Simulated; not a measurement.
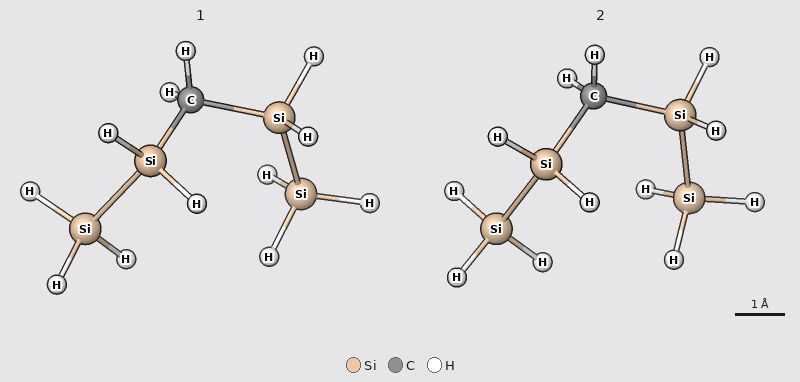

Two geometries of CH12Si4, drawn at one scale. One is the start of a relaxation, the other its converged end. A ball-and-stick model, seen from a free direction.

The calculation used RKS B3LYP-D4/STO-3G. Settings: no spin polarisation; force threshold 0.015 eV/Å; at most 40 steps.

Which of the two is the end point?

Structure 2 is the relaxed one. The run was meant to prepare an end point of a later path (torsion) calculation, from a guessed geometry; whether the relaxed structure still is that end point isn't judged here. The largest move after the best rigid fit is that of an H atom, 0.62 Å. By element the largest moves are H 0.62 Å, Si 0.27 Å, C 0.23 Å. Near-neighbour distances that change, for instance: C–Si 1.755 → 1.886 Å, H–Si 1.565 → 1.447 Å, H–Si 1.523 → 1.444 Å, Si–Si 2.306 → 2.256 Å. Among the angles between lasting bonds that change: H–Si–H 101.3° → 106.7°, H–Si–H 112.3° → 107.7°, Si–C–Si 111.6° → 116.1°. After 18 geometry steps the energy has fallen by 95.6 kJ/mol. The largest force component goes from 5.1 to 0.009 eV/Å. The forces were under the threshold at step 7 (counted from 0), but the run went on from there.

Limits of the set-up: STO-3G is a minimal basis, so the numbers are rough.

Timing: the B3LYP-D4/STO-3G relaxation behind this (17 atoms in its input) needed 71 s (wall time) on one thread of Arm Neoverse V2. Command: `dft run input.yaml --threads 1 --pin off --max-ram 2048MiB --backend cpu --events-out ev --progress --plain --runs-dir out`. The host was shared, so the time is rough. The program was a development build.
